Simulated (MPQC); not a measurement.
# Be2H2F2 ((HBe-mu-F)2) at 6 levels

Wanted: a comparison of 6 runs (HF/STO-3G, HF/3-21G, HF/def2-SVP, PBE0/def2-SVP, MP2/def2-SVP, MP2/def2-TZVP) of Be2H2F2 ((HBe-mu-F)2). 

The calculation is run with MPQC 2.3.1.

### 1 The structure to begin with

Be2H2F2 has 6 atoms, charge 0, and is taken as a singlet. Geometry: a GFN2-xTB relaxation, a rough one for these elements and not checked as a minimum.

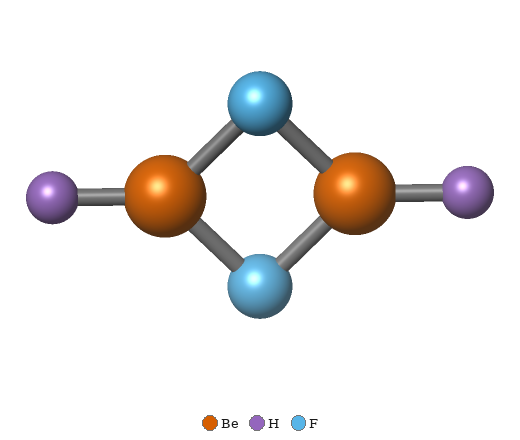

Viewed from a chosen angle; beryllium orange, hydrogen purple, fluorine blue.

### 2 Energy and gradient at HF/STO-3G (run 1)

run.in reads:

```
% emacs should use -*- KeyVal -*- mode
molecule<Molecule>: (
   symmetry = c1
   unit = angstrom
   { atoms geometry } = {
      Be [ 0.765320 0.271580 -0.708070 ]
      H  [ 1.671180 0.592080 -1.547800 ]
      F  [ -0.490990 -0.628020 -0.771430 ]
      Be [ -0.764440 -0.272490 0.708840 ]
      H  [ -1.671850 -0.593170 1.546870 ]
      F  [ 0.490770 0.630020 0.771600 ]
   }
)
basis<GaussianBasisSet>: (
   name = "STO-3G"
   molecule = $:molecule
   basisdir = "."
   puream = yes
)
mpqc: (
   checkpoint = no
   savestate = no
   restart = no
   do_energy = yes
   do_gradient = yes
   optimize = no
   mole<CLHF>: (
      molecule = $:molecule
      basis = $:basis
      total_charge = 0
      memory = 1000000000
      print_evals = yes
      print_npa = yes
      maxiter = 120
      value_accuracy = 1e-08
      guess_wavefunction<CLHF>: (
         molecule = $:molecule
         total_charge = 0
         memory = 1000000000
         value_accuracy = 1e-3
         basis<GaussianBasisSet>: (
            name = "MINI (Huzinaga)"
            molecule = $:molecule
         )
      )
   )
)
```

The basis set STO-3G is read from a file made from the Basis Set Exchange's data (not shown).

The run is started by

```sh
$ mpqc run.in > run.out
```

The log of the run:

```text
MPQC: Massively Parallel Quantum Chemistry
[...]
      CLSCF::init: total charge = 0
[...]
      nbasis = 16
[...]
      iter     1 energy = -227.4884142680 delta = 6.28231e-01
[...]
  LUMO is    15   A =   0.243555
  total scf energy = -226.3731793638
[...]
Value of the MolecularEnergy: -226.3731793638
  Gradient of the MolecularEnergy:
      1    0.0183787237
      2    0.0063477026
      3   -0.0169649095
      4   -0.0023004110
      5   -0.0008133767
      6    0.0020583474
      7   -0.0244323482
      8   -0.0310979603
      9   -0.0384580218
     10   -0.0182794262
     11   -0.0068423539
     12    0.0170738957
[...]
      symmetry = c1
[...]
```

It took 0.3 s on 1 thread of Arm Neoverse V1, shared host.

### 3 Energy and forces at HF/3-21G (run 2)

mol.in reads:

```
molecule<Molecule>: (
  symmetry = c1
  unit = angstrom
  { atoms geometry } = {
    Be [ 0.765320       0.271580      -0.708070 ]
    H  [ 1.671180       0.592080      -1.547800 ]
    F  [ -0.490990      -0.628020      -0.771430 ]
    Be [ -0.764440      -0.272490       0.708840 ]
    H  [ -1.671850      -0.593170       1.546870 ]
    F  [ 0.490770       0.630020       0.771600 ]
  }
)
basis<GaussianBasisSet>: (
  name = "3-21G"
  molecule = $:molecule
  basisdir = "."
  puream = yes
)
mpqc: (
  checkpoint = no
  savestate = no
  restart = no
  do_energy = yes
  do_gradient = yes
  optimize = no
  mole<CLHF>: (
    molecule = $:molecule
    basis = $:basis
    total_charge = 0
    memory = 1000000000
    print_evals = yes
    print_npa = yes
    maxiter = 120
    value_accuracy = 1e-08
    guess_wavefunction<CLHF>: (
      molecule = $:molecule
      total_charge = 0
      memory = 1000000000
      value_accuracy = 1e-3
      basis<GaussianBasisSet>: (
        name = "MINI (Huzinaga)"
        molecule = $:molecule
      )
    )
  )
)
```

The basis set 3-21G is read from a file made from the Basis Set Exchange's data (not shown).

The run is started by

```sh
$ mpqc mol.in > mol.out
```

The log of the run:

```text
MPQC: Massively Parallel Quantum Chemistry
[...]
      CLSCF::init: total charge = 0
[...]
      nbasis = 16
[...]
      iter     1 energy = -227.4884142680 delta = 6.28231e-01
[...]
  LUMO is    15   A =   0.107715
  total scf energy = -228.3077126908
[...]
Value of the MolecularEnergy: -228.3077126908
  Gradient of the MolecularEnergy:
      1   -0.0000348763
      2   -0.0002060277
      3    0.0000420819
      4   -0.0149227937
      5   -0.0052696378
      6    0.0137585597
      7   -0.0039773247
      8   -0.0049514744
      9   -0.0063220075
     10    0.0000580235
     11   -0.0002219968
     12   -0.0000159407
[...]
      symmetry = c1
[...]
```

It took 1.2 s on 1 thread of Arm Neoverse V1, shared host.

### 4 Energy and gradient at HF/def2-SVP (run 3)

input.in reads:

```
molecule<Molecule>: (
  symmetry = c1
  unit = angstrom
  { atoms geometry } = {
    Be [ 0.765320 0.271580 -0.708070 ]
    H  [ 1.671180 0.592080 -1.547800 ]
    F  [ -0.490990 -0.628020 -0.771430 ]
    Be [ -0.764440 -0.272490 0.708840 ]
    H  [ -1.671850 -0.593170 1.546870 ]
    F  [ 0.490770 0.630020 0.771600 ]
  }
)
basis<GaussianBasisSet>: (
  name = "def2-SVP"
  molecule = $:molecule
  basisdir = "."
  puream = yes
)
mpqc: (
  checkpoint = no
  savestate = no
  restart = no
  do_energy = yes
  do_gradient = yes
  optimize = no
  mole<CLHF>: (
    molecule = $:molecule
    basis = $:basis
    total_charge = 0
    memory = 1000000000
    print_evals = yes
    print_npa = yes
    maxiter = 120
    value_accuracy = 1e-08
    guess_wavefunction<CLHF>: (
      molecule = $:molecule
      total_charge = 0
      memory = 1000000000
      value_accuracy = 1e-3
      basis<GaussianBasisSet>: (
        name = "STO-3G"
        molecule = $:molecule
      )
    )
  )
)
```

The basis set def2-SVP is read from a file made from the Basis Set Exchange's data (not shown).

The run is started by

```sh
$ mpqc input.in > input.out
```

The log of the run:

```text
MPQC: Massively Parallel Quantum Chemistry
[...]
      CLSCF::init: total charge = 0
[...]
      nbasis = 22
[...]
      iter     1 energy = -225.1093289989 delta = 4.00601e-01
[...]
  LUMO is    15   A =   0.085184
  total scf energy = -229.2960919026
[...]
Value of the MolecularEnergy: -229.2960919026
  Gradient of the MolecularEnergy:
      1   -0.0107607814
      2   -0.0039963877
      3    0.0099664218
      4   -0.0136247904
      5   -0.0048112111
      6    0.0125563681
      7    0.0030901603
      8    0.0040812254
      9    0.0047798824
     10    0.0107790962
     11    0.0036015649
     12   -0.0099416441
[...]
      symmetry = c1
[...]
```

Wall time 4.2 s (1 thread of Arm Neoverse V1, shared host); peak memory 0.18 GiB.

Runs 4 to 5 aren't shown in full; the table further down has their settings and results.

### 5 Energy and gradient at MP2/def2-TZVP (run 6)

input.in reads:

```
% Be2F2H2
molecule<Molecule>: (
  symmetry = c1
  unit = bohr
  { atoms geometry } = {
    Be [ 1.44624520     0.51321182    -1.33805838 ]
    H  [ 3.15807250     1.11886904    -2.92491810 ]
    F  [ -0.92783663    -1.18678580    -1.45779142 ]
    Be [ -1.44458224    -0.51493147     1.33951347 ]
    H  [ -3.15933862    -1.12092885     2.92316065 ]
    F  [ 0.92742089     1.19056525     1.45811268 ]
  }
)
basis<GaussianBasisSet>: (
  name = "def2-TZVP"
  molecule = $:molecule
  basisdir = "."
  puream = yes
)
mpqc: (
  checkpoint = no
  savestate = no
  restart = no
  do_energy = yes
  do_gradient = yes
  optimize = no
  mole<MBPT2>: (
    molecule = $:molecule
    basis = $:basis
    memory = 1000000000
    method = mp
    nfzc = 2
    reference<CLHF>: (
      molecule = $:molecule
      basis = $:basis
      total_charge = 0
      memory = 1000000000
      print_evals = yes
      maxiter = 120
      value_accuracy = 1e-08
      guess_wavefunction<CLHF>: (
        molecule = $:molecule
        total_charge = 0
        memory = 1000000000
        value_accuracy = 1e-3
        basis<GaussianBasisSet>: (
          name = "STO-3G"
          molecule = $:molecule
        )
      )
    )
  )
)
```

The basis set def2-TZVP is read from a file made from the Basis Set Exchange's data (not shown).

The run is started by

```sh
$ mpqc -o input.out input.in
```

The log of the run:

```text
MPQC: Massively Parallel Quantum Chemistry
[...]
      CLSCF::init: total charge = 0
[...]
      nbasis = 22
[...]
      iter     1 energy = -225.1093289028 delta = 4.00601e-01
[...]
  LUMO is    15   A =   0.061120
  total scf energy = -229.5863370177
[...]
  MP2 correlation energy [au]:         -0.657135172390
  MP2 energy [au]:                   -230.243472190061
[...]
Value of the MolecularEnergy: -230.2434721901
  Gradient of the MolecularEnergy:
      1    0.0021495650
      2    0.0006210283
      3   -0.0019867493
      4   -0.0128322694
      5   -0.0045352311
      6    0.0118354677
      7    0.0033084775
      8    0.0043565319
      9    0.0051422802
     10   -0.0021167739
     11   -0.0009657938
     12    0.0020159725
[...]
        symmetry = c1
[...]
```

It took 85 s on 1 thread of Arm Neoverse V1, shared host; peak memory 0.51 GiB.

### 6 The series

```tsv
run	level	starting guess	integration grid	energy (Eh)	HOMO energy (eV)	LUMO energy (eV)	HOMO–LUMO gap (eV)	wall time
1	HF/STO-3G	MINI (Huzinaga)	–	-226.373179	-11.34	6.63	17.97	0.3 s
2	HF/3-21G	MINI (Huzinaga)	–	-228.307713	-12.54	2.93	15.47	1.2 s
3	HF/def2-SVP	STO-3G	–	-229.296092	-12.63	2.32	14.95	4.2 s
4	PBE0/def2-SVP	STO-2G	xfine	-230.105750	-9.08	-0.29	8.79	30 s
5	MP2/def2-SVP	STO-3G	–	-229.749723	-12.63	2.32	14.95	11 s
6	MP2/def2-TZVP	STO-3G	–	-230.243472	-12.59	1.66	14.25	85 s
```

### 7 Results

```
                                          quantity          value
                               run 6: total energy  -230.24347 Eh
        run 6: HOMO energy (Hartree–Fock orbitals)      -12.59 eV
        run 6: LUMO energy (Hartree–Fock orbitals)        1.66 eV
      run 6: HOMO–LUMO gap (Hartree–Fock orbitals)       14.25 eV
run 6: correlation energy (2 core orbitals frozen)     -657.1 mEh
                   run 6: largest force on an atom     0.927 eV/Å
```

In words: Over runs 1, 2, 3, 4 the HOMO–LUMO gap runs from 8.79 eV (PBE0/def2-SVP) to 17.97 eV (HF/STO-3G). The two ends differ in method and basis. In run 1 the basis is minimal, so the values are rough. All runs together took 2.2 min, the longest 85 s.
